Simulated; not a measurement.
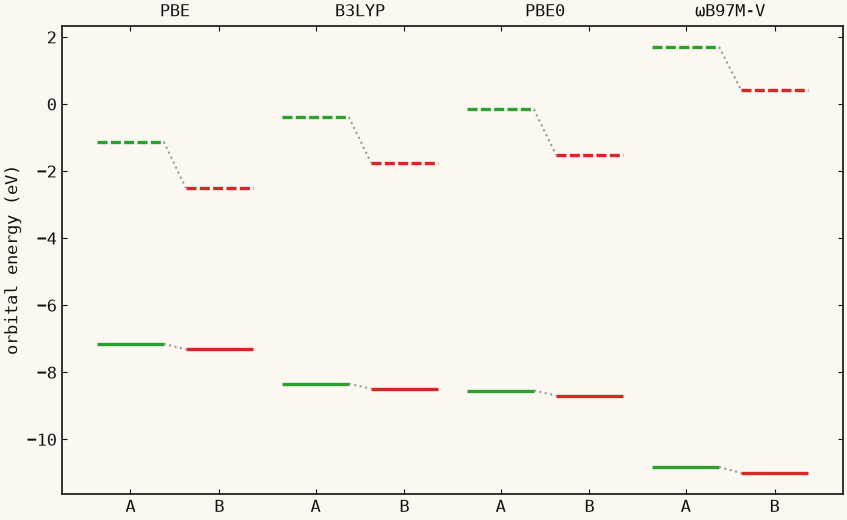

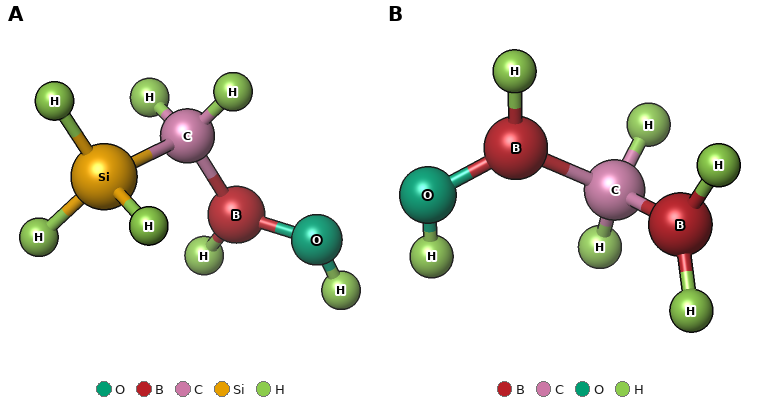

One change: A, CH₇BOSi (SMILES OBC[SiH3]), becomes B, CH₆B₂O (SMILES BCBO). SiH₃ on C is replaced by BH₂. HOMO (solid) and LUMO (dashed) computed in def2-TZVPP at PBE0-D4/def2-TZVP geometries, both minima by their frequencies, gas phase. Empty levels above zero depend strongly on the basis.

What does the change do to HOMO and LUMO?

Answer. PBE: the HOMO falls by 0.16 eV, the LUMO falls by 1.39 eV, and the separation goes from 6.03 to 4.81 eV. B3LYP: the HOMO falls by 0.15 eV, the LUMO falls by 1.37 eV, and the separation goes from 7.95 to 6.74 eV. PBE0: the HOMO falls by 0.15 eV, the LUMO falls by 1.37 eV, and the separation goes from 8.38 to 7.17 eV. ωB97M-V: the HOMO falls by 0.18 eV, the LUMO falls by 1.29 eV, and the separation goes from 12.53 to 11.41 eV.

Do the functionals agree on the effect?

Answer. They agree on the direction for both levels; the HOMO shift lies between −0.18 and −0.15 eV and the LUMO shift between −1.39 and −1.29 eV, while the separations themselves differ by up to 6.6 eV between functionals.

Caveats: one conformer of each flexible molecule.
